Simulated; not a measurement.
**C2H4NaSn (doublet): density, localisation and related maps**

The calculation's input:

```
crystal:
  periodic: [false, false, false]
  atoms:
    - symbol: C
      position_ang: [0.500001, 0.089582, -1.391163]
    - symbol: C
      position_ang: [0.826078, -0.272267, -0.114148]
    - symbol: Na
      position_ang: [0.723299, 2.414454, -0.302456]
    - symbol: Sn
      position_ang: [1.664931, 1.306541, -2.925654]
    - symbol: H
      position_ang: [-0.433173, -0.369145, -1.781761]
    - symbol: H
      position_ang: [0.220820, -0.975795, 0.490794]
    - symbol: H
      position_ang: [1.776495, 0.056184, 0.357928]
    - symbol: H
      position_ang: [2.577152, 2.083374, -1.461506]
basis:
  gaussian: {orbitals: def2-TZVPD}
magnetization: {spin_polarized: true, initial_magnetization: 1}
hamiltonian: {xc: {name: PBE0}}
output: {forces: true, orbitals: {seedname: orbitals}}
```

Launched as:

```sh
dft run input.yaml --threads 2 --pin off --max-ram 4350MiB --events-out events.jsonl --progress --plain --runs-dir runs
```

Geometry: PBE-D3(BJ)/def2-SVP; core potentials replace the inner electrons of Sn.

Method: isolated molecule in a Gaussian basis; Kohn-Sham density functional theory, functional PBE0.

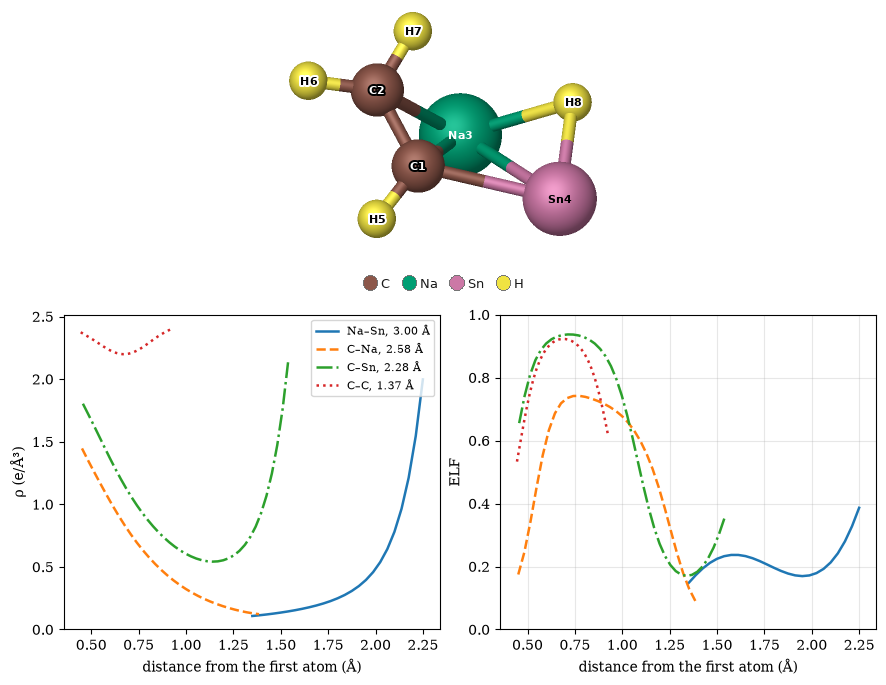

Figure 1. Electron density and ELF along straight lines between neighbouring atoms. The curves leave out the atomic cores. The structure is drawn too.

> Compare the contacts.

Na–Sn (3.00 Å): ρ is about 0.14 e/Å³ halfway; the ELF is about 0.20 at the midpoint.
C–Na (2.58 Å): the density is about 0.15 e/Å³ at the midpoint; the ELF peaks at about 0.75 in the valence shell of C, 0.8 Å from its nucleus, and is about 0.25 at the midpoint.
C–Sn (2.28 Å): ρ is about 0.54 e/Å³ halfway; the ELF peaks at about 0.95 in the valence shell of C, 0.7 Å from its nucleus, and drops to about 0.15 between the two atoms.
C–C (1.37 Å): ρ at the midpoint is about 2.2 e/Å³; the ELF peaks at about 0.90 between the atoms; localised, covalent bonding.

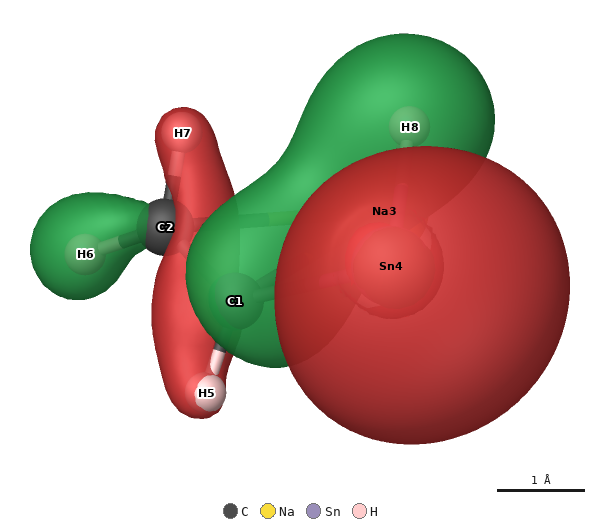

Figure 2. The HOMO (β) at ±0.08 Å⁻³ᐟ² (green and red are the two phases), seen at a tilt.

> Where does this orbital lie, and at what energy?

Its weight (Hirshfeld) is mainly on Sn4 (about 65 %), C1 (about 15 %) and H8 (about 10 %). Its energy is −5.72 eV.

Run time: the run behind this (8 atoms in its input) took 16 s of wall time on 2 threads of Arm Neoverse V1. The host was shared, so the time is rough. The program was a development build.
